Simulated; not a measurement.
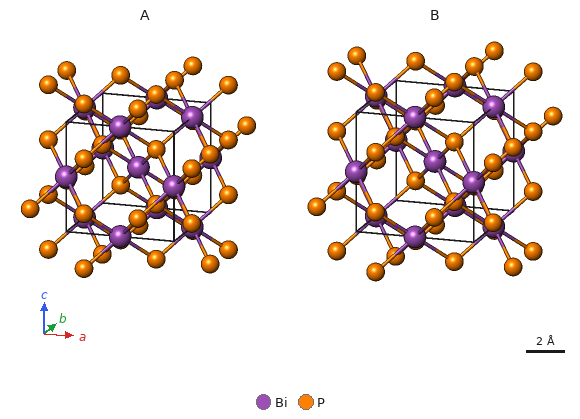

Two geometries of solid Bi2P3 (a generated structure, set up in Pn-3m), drawn at one scale. One is the start of a relaxation, the other its converged end. A ball-and-stick model of the cell of the calculation, seen slightly off an axis.

These are results of DFT, PAW plane waves, PBE, not measurements. Set-up: plane-wave cutoff 420 eV; k-point mesh 6 × 6 × 6; occupations gaussian; smearing width 0.035 eV; no spin polarisation; cell and atoms relaxed; at most 80 steps.

Which of the two is the end point?

Structure B is the relaxed one. The start is a swapped structure. Over 5 accepted moves (7 points after the start) the energy falls by 376 meV per atom. All forces vanish by symmetry, so only the cell relaxes. Pressure: 22.86 GPa at the start and 0.01 GPa at the end. The SCF was repeated twice at an unchanged geometry on a basis and grid sized afresh for the cell, which shifted the energy by 4.0 meV per atom at most. The atoms keep their places relative to the cell (all moves are under 0.005 Å). Cell: a = b = c 6.067 → 6.616 Å (+9.1 %). Volume +29.7 %. Some distances before and after: Bi–P 2.627 → 2.865 Å. The space group stays Pn-3m (No. 224). Cost: 75 s on 2 threads of Intel(R) Xeon(R) 6975P-C (Granite Rapids), with other jobs on the host, peak memory 0.76 GiB.
